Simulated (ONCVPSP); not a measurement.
## Run report: Sn, pseudopotential generation

Tin (Sn, Z = 50), core [Kr], reference valence 4d10 5s2 5p2, valence charge 14. Level asked for: ONCV potential, LDA (Perdew-Wang 92), scalar-relativistic, made with ONCVPSP 4.0.1.

The input:
```
# ATOM AND REFERENCE CONFIGURATION
# atsym  z   nc   nv     iexc    psfile
  Sn 50.00    8    3  -001012      upf
#
#   n    l    f
    1    0    2.00
    2    0    2.00
    2    1    6.00
    3    0    2.00
    3    1    6.00
    3    2   10.00
    4    0    2.00
    4    1    6.00
    4    2   10.00
    5    0    2.00
    5    1    2.00
#
# PSEUDOPOTENTIAL AND OPTIMIZATION
# lmax
    2
#
#   l,   rc,      ep,       ncon, nbas, qcut
    0    1.60    0.00    4    7    4.30
    1    2.35    0.00    3    7    3.70
    2    1.50    0.00    3    7   10.50
#
# LOCAL POTENTIAL
# lloc, lpopt,  rc(5),   dvloc0
    4    5    0.95    0.00
#
# VANDERBILT-KLEINMAN-BYLANDER PROJECTORs
# l, nproj, debl
    0    2    3.90
    1    3    1.70
    2    2    2.50
#
# MODEL CORE CHARGE
# icmod, fcfact, rcfact
    3    3.25    1.70
#
# LOG DERIVATIVE ANALYSIS
# epsh1, epsh2, depsh
   -2.00    5.00    0.02
#
# OUTPUT GRID
# rlmax, drl
    6.00    0.01
#
# TEST CONFIGURATIONS
# ncnf
    4
# nvcnf
#   n    l    f
    3
    4    2   10.00
    5    0    2.00
    5    1    1.00
#
    3
    4    2   10.00
    5    0    2.00
    5    1    0.00
#
    3
    4    2   10.00
    5    0    1.00
    5    1    0.00
#
    3
    4    2    9.00
    5    0    2.00
    5    1    2.00
#
```

Run as:
```bash
oncvpsp.x < Sn.dat > Sn.out
```

Log (extracts):
```
ONCVPSP  (Optimized Norm-Conservinng Vanderbilt PSeudopotential)
scalar-relativistic version 4.0.1

#   n    l    f        energy (Ha)
    1    0    2.00    -1.0650008E+03
    2    0    2.00    -1.6081037E+02
    2    1    6.00    -1.4444786E+02
    3    0    2.00    -3.1012425E+01
    3    1    6.00    -2.5665022E+01
    3    2   10.00    -1.7407746E+01
    4    0    2.00    -4.9118186E+00
    4    1    6.00    -3.2913726E+00
    4    2   10.00    -9.5195564E-01
    5    0    2.00    -3.9728240E-01
    5    1    2.00    -1.4213463E-01

Reference configufation results
  iterations    21
  all-electron total energy (Ha)   -6.17186696D+03

Begin loop to  construct optimized pseudo wave functions
and semi-local pseudopoentials for all angular momenta

   Wellstate for l =  0  n =  7
     eigenvalue =   3.5027
     asymptotic potential =   4.0027
     half-point radius =  3.1201

Calculating optimized projector #   1

 for l=   0

    Fraction of norm inside rc  0.160447
    Optimizing pswf for qcut=   4.30 a_B^-1,  ecut=   9.23 Ha

optimize: ERROR ps0norm > uunorm, code will stop
```

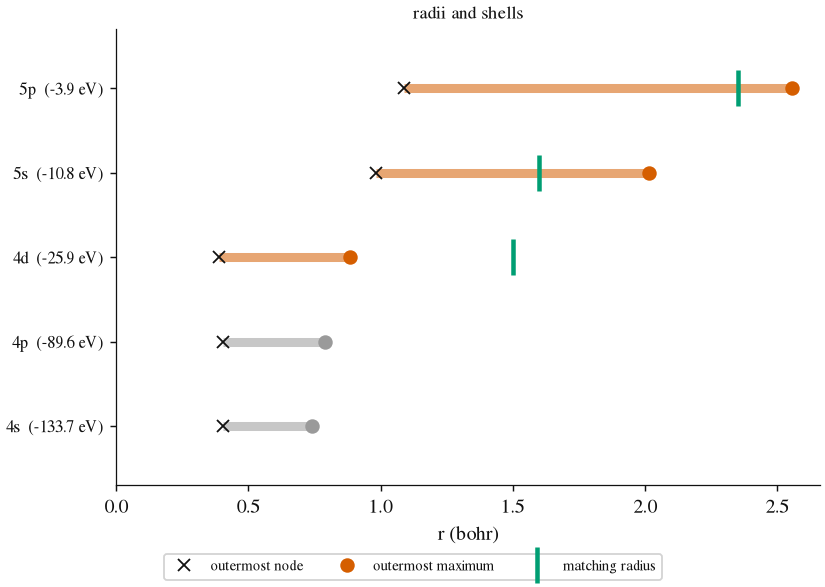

Outer shells of the all-electron reference atom: each bar runs from the outermost node (or the nucleus) to the outermost maximum of u(r); the tick is the radius chosen for the pseudo-wave. Shells without a tick have no pseudo-wave of their own. Levels, nodes and maxima are from ld1.x, scalar-relativistic.

- Radii against the shells: 4d: 1.50 bohr, outside the maximum; 5s: 1.60 bohr, between node and maximum; 5p: 2.35 bohr, between node and maximum.

What the run reported:

| quantity | value |
| --- | --- |
| outcome | ended with an error |
| hardware | 1 CPU thread, shared host |

Diagnosis:

The generator stopped with the message “optimize: ERROR ps0norm > uunorm, code will stop”. In words: the continuity conditions at rc already need more norm inside rc than the all-electron wave has, so norm conservation cannot be met. It was at work on the s channel when it stopped.

Cost: the ONCVPSP run behind this lasted 0.23 s of wall time on one thread (processor not recorded).
